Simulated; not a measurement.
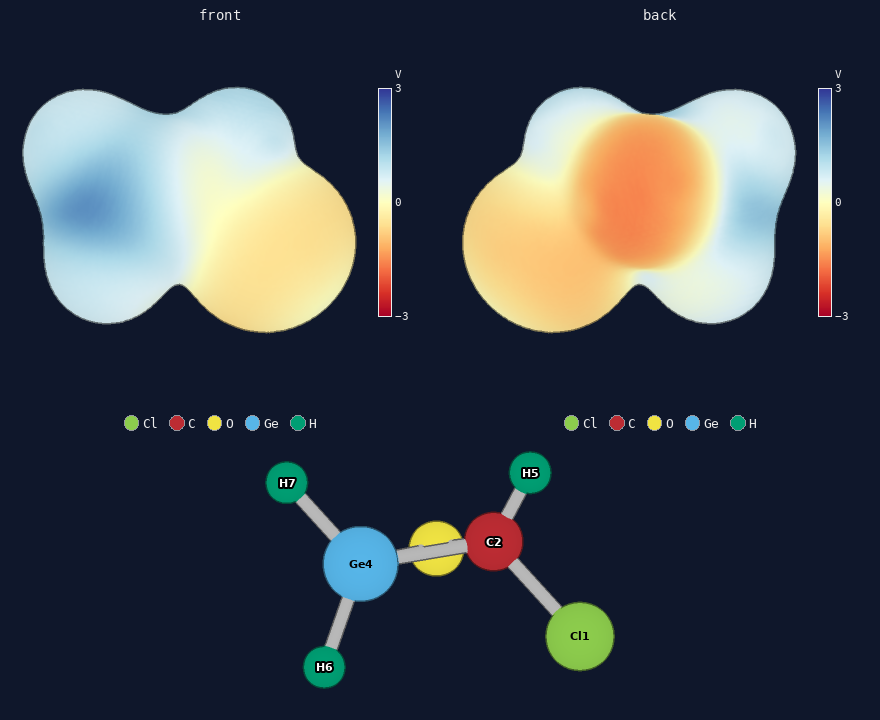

CH3ClGeO. The electrostatic potential painted on the density surface at 0.002 e/bohr³, seen from the front and from behind; the colour scale runs from red (negative) to blue (positive). The bare structure is drawn below in the same view.

The calculation used an electronic-structure code, UKS B3LYP-D4/def2-SVP.

Input

```
crystal:
  periodic: [false, false, false]
  atoms:
    - { symbol: Cl, position_ang: [-0.5742, -1.5726, 1.5856] }
    - { symbol: C, position_ang: [0.4746, -0.6644, 0.4781] }
    - { symbol: O, position_ang: [0.1165, -0.8586, -0.833] }
    - { symbol: Ge, position_ang: [-0.2596, 0.8737, -0.3694] }
    - { symbol: H, position_ang: [1.5759, -0.6447, 0.6338] }
    - { symbol: H, position_ang: [-1.8816, 0.961, -0.3938] }
    - { symbol: H, position_ang: [0.6098, 1.8377, -1.1468] }
magnetization:
  spin_polarized: true
basis:
  gaussian: { orbitals: def2-SVP }
hamiltonian:
  xc: b3lyp
  dispersion: d4
relax:
  f_tol: 0.02
  max_steps: 50
output:
  orbitals: {}
```

Run with:

```sh
dft run input.yaml --threads 2 --pin off --max-ram 3072MiB --backend cpu --events-out ev --progress --plain --runs-dir out
```

The fields are those of the run's last geometry, not of the input's.

Question: Which sites attract a positive test charge, and which a negative one?

Answer: A positive charge is drawn to the negative regions and a negative charge to the positive ones. The most negative region (about −1.6 V) lies over O3, the most positive (about +2.0 V) over Ge4. O3 is a likely acceptor of a hydrogen bond.

Cost: the B3LYP-D4/def2-SVP relaxation behind this (7 atoms in its input) took 75 s of wall time on 2 threads of AMD EPYC 7571, with a peak memory of 0.32 GiB. The host was shared, so the time is rough. The program was a development build.
